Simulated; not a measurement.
# SnF: vibrational heat capacity

A single layer of SnF with a hexagonal cell, 4.5 Å from its lowest to its highest nuclei; a = 5.021 Å in the plane. The phonons behind the curve were computed with PBE by linear response on a 3 × 3 × 1 mesh of wavevectors (a plane-wave cutoff of 420 eV and 12 × 12 × 1 k-points).

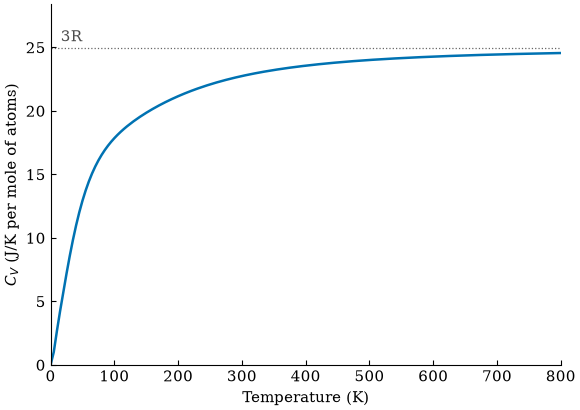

At 300 K the heat capacity is 22.8 J/K per mole of atoms, 91 % of the classical 3R = 24.9. It passes half of the classical value at 48 K. The highest phonon frequency is 579 cm⁻¹, which corresponds to 833 K: far below that temperature the stiffest modes are hardly excited. All of this is harmonic, at constant volume.

Cost of the run (DFPT phonons, PBE, SnF, 4 atoms, k-mesh 12×12×1, cutoff 420 eV, q-mesh 3×3×1): 17 min of wall time on 4 threads of Arm Neoverse V1, shared host.
